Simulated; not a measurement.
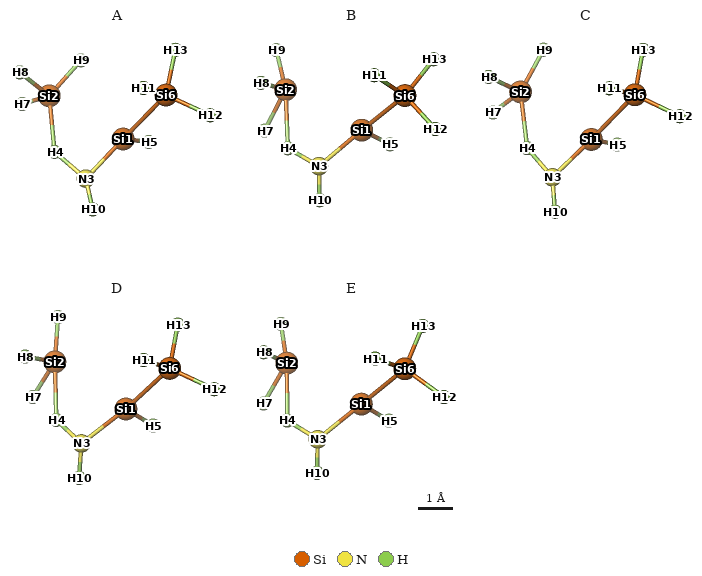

5 geometries from one constrained relaxation of Si3NH9, in shuffled order. A ball-and-stick model, seen at a tilt.

The reaction that was planned forms Si2–H4 and breaks Si1–Si2, N3–H4 (atoms numbered from 1 in input order).

Theory: RKS PBE0-D4/def2-SVP. Set-up: held fixed: the distance between atoms 2 (Si) and 4 (H), the distance between atoms 1 (Si) and 2 (Si), the distance between atoms 3 (N) and 4 (H), counting from 1; force threshold 0.04 eV/Å; at most 150 steps.

Order the frames from highest to lowest energy.

A, C, D, E, B. They are steps 0, 2, 5, 8, 16, at +26.1 kcal/mol, +14.7 kcal/mol, +3.39 kcal/mol, +0.52 kcal/mol relative to the last. H9 moves most after the best rigid fit: 1.28 Å. By element the largest moves are H 1.28 Å, N 0.37 Å, Si 0.31 Å. Some distances before and after: Si1–N3 1.673 → 1.753 Å, Si2–H7 1.465 → 1.513 Å, Si2–H9 1.469 → 1.502 Å, Si2–H8 1.465 → 1.493 Å. Bond angles that change, for instance: H4–Si2–H7 102.3° → 50.8°, H4–N3–H10 146.6° → 108.6°, H4–Si2–H9 135.5° → 157.3°. Over 16 geometry steps the energy falls by 26.1 kcal/mol. The largest force component left free by the constraints goes from 0.84 to 0.027 eV/Å. The forces were under the threshold at step 11 (counted from 0), but the run went on from there. The run took 19 s on 8 threads of Arm Neoverse V1, on a shared host.
